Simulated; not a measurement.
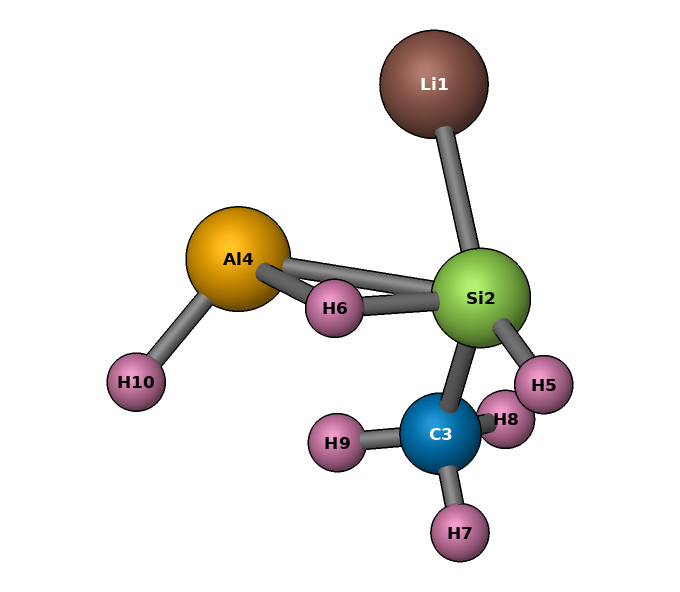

The questions are on Mulliken charges. The geometry was computed by an optimisation with PBE-D4/def2-SVP. No frequency run is at hand to confirm it as a minimum. Level of theory: RKS PBE-D4/def2-SVP.

Q: Which atom carries the highest charge (most positive or least negative)?

A: Li1 (0.59 e).

Q: And the lowest?

A: C3 (−0.32 e).

List the Mulliken charges.

```
atom  value (e)
 Li1       0.59
 Si2      −0.22
  C3      −0.32
 Al4      −0.10
  H5      −0.05
  H6      −0.03
  H7       0.08
  H8       0.07
  H9       0.09
 H10      −0.11
```

Mulliken values depend strongly on the basis set and can even reverse the polarity of a bond.

The run behind this (10 atoms in its input) needed 66 s of wall time on 2 threads of Arm Neoverse V2. The host was shared, and the program was a development build.
